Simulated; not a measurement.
## Al(111): dipole of the cell against applied field, fitted and tested on a withheld row

System: Al(111), 5 Al in the cell. Cell as run: a = 2.864, b = 2.864, c = 27.353 Å, angles 90.0, 90.0, 60.0°, 5 atoms. From the study “How Al(111) screens a field”.

Method: plane-wave DFT, r2SCAN, built-in PAW; screening of a field by a metal slab. The program's warnings: vacuum below Fermi and xc potential rough in thin density. The atoms are held at bulk positions with the tabulated experimental lattice constant.

The table, with one value held back:

| applied field (V/Å) | dipole of the cell (e·Å) |
| --- | --- |
| -0.2 | -0.1007 |
| -0.1 | -0.0503 |
| -0.05 | -0.0252 |
| 0 | 0.0000 |
| 0.05 | ? |
| 0.1 | 0.0503 |
| 0.2 | 0.1007 |
| 0.4 | 0.2015 |

Fit the rows given and predict the dipole of the cell at applied field = 0.05 V/Å.

**Law.** In a weak field the induced dipole is proportional to the field, so the points should lie on a straight line whose intercept is the permanent dipole. In symbols, p = c0 + c1 F, with dipole of the cell in e·Å.

**Fit.** Least squares on 7 rows: the means are 0.05 for F and 0.0251857 for the value; the sums about the means are Sxx = 0.245 and Sxy = 0.123385. So c1 = Sxy/Sxx = 0.503612 and c0 = 0.0251857 − c1 × 0.05 = 5.1020e-6.

| applied field (V/Å) | computed | fit | computed − fit |
| --- | --- | --- | --- |
| -0.2 | -0.1007 | -0.10072 | 0.00002 |
| -0.1 | -0.0503 | -0.05036 | 0.00006 |
| -0.05 | -0.0252 | -0.02518 | -0.00002 |
| 0 | 0.0000 | 0.00001 | -0.00001 |
| 0.1 | 0.0503 | 0.05037 | -0.00007 |
| 0.2 | 0.1007 | 0.10073 | -0.00003 |
| 0.4 | 0.2015 | 0.20145 | 0.00005 |

The slope, 0.504 e Å²/V, is the response of the cell; times 14.40 eV Å it is a polarisability volume α of 7.25 Å³. Over the cell's area of 7.102 Å², 4πα/A = 12.8 Å, which in a slab model is d (1 − 1/ε).

**Prediction.** At applied field = 0.05 V/Å the law predicts 0.02519 e·Å. The computed value is 0.0252 e·Å, within one unit of its last digit of the prediction. The row lies between fitted rows, so this is an interpolation. The miss is of the size of the rounding of the printed values.

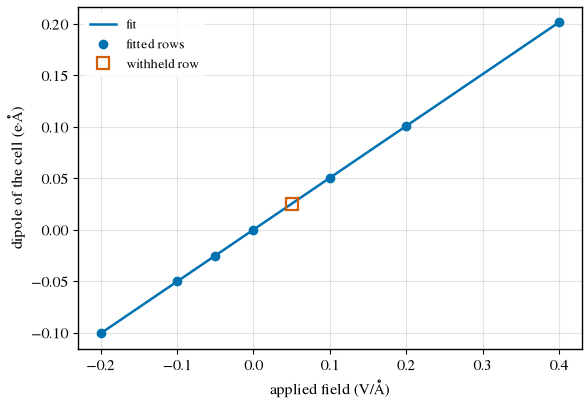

The rows, the fitted law and the withheld row.

Measured cost of this study's runs, whether or not they are used above (SCF, r2SCAN, Al, 5 atoms, k-mesh 24×24×1, cutoff 500 eV): 8 runs, 15 to 18 s each, on 2 threads of Intel Xeon Platinum 8488C (Sapphire Rapids), shared host.

[Hosts, paths, dates, database ids (printed as entryN), source tags and the programs' standing remarks are cut or masked in the printed files.]

[Maps of the electrostatic potential energy from the program leave out the sawtooth potential of an applied field or a dipole correction, so their vacuum need not be flat; planar profiles and work functions include it.]
